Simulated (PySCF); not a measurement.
## Run report: C$_{6}$H$_{6}$F$_{6}$Si$_{3}$, NMR shielding calculation

System: C$_{6}$H$_{6}$F$_{6}$Si$_{3}$.
Method: GIAO LDA/pcSseg-1 NMR shielding, non-relativistic, gas phase (PySCF 2.14.0).

The run did not end well. The geometry comes from this level: GFN2-xTB.

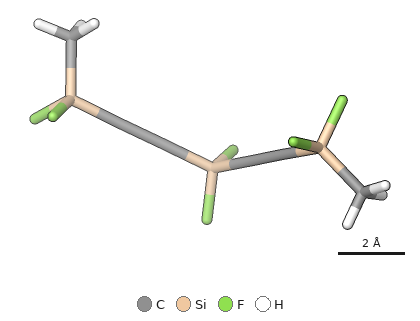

The structure as given in the input (stick view, seen at a tilt).

Input file
```
{"job": {"kind": "nmr", "basis": "pcSseg-1", "pop": false, "xc": "LDA", "scf": {"max_cycle": 1}}, "charge": 0, "multiplicity": 1}
C      4.853398    -1.512002    -0.466382
Si     4.320901     0.108322     0.324797
F      4.294364    -0.001322     1.922501
F      5.415752     1.255502     0.101941
C      2.678077     0.740699    -0.234748
C      1.603031     1.139310    -0.616512
Si    -0.034482     1.759901    -1.183734
F     -0.070929     1.832940    -2.779470
F     -0.228252     3.288097    -0.762717
C     -1.453301     0.756988    -0.572288
C     -2.377154     0.090377    -0.169257
Si    -3.811560    -0.897911     0.445273
C     -5.429175     0.045391     0.616810
F     -3.978642    -2.179402    -0.501859
F     -3.382899    -1.581053     1.829709
H      5.821286    -1.826278    -0.081869
H      4.142280    -2.306861    -0.259826
H      4.941232    -1.420220    -1.545258
H     -5.334887     0.873491     1.313742
H     -5.757180     0.452227    -0.335669
H     -6.217210    -0.608029     0.985629
```

The first line tells a small driver script what to run in PySCF; the rest is the geometry in Å.

Hardware: 1 CPU thread, shared host.

Command:
```bash
OMP_NUM_THREADS=1 python <driver script> task.json out
```

Output
```
final grid: 193962 points
cycle   1  E = -1690.3033024596  dE =  1.587e+00  |g| = 1.446e+00  |ddm| = 4.978e+00
SCF not converged, last energy = -1690.3033024596
```

What the run reported

- outcome: not converged
- total energy: −1690.303302 hartree
- HOMO: −9.77 eV
- LUMO: −3.96 eV
- dipole moment: 2.78 D
- wall time: 4.2 s
- peak memory: 0.55 GiB

Some settings of this run were drawn to be unusual or wrong. The run did not converge. At least one of its steps failed, so the values that rest on that step are not results.

Hardware used: one thread of Arm Neoverse N1. The machine was shared with other jobs.
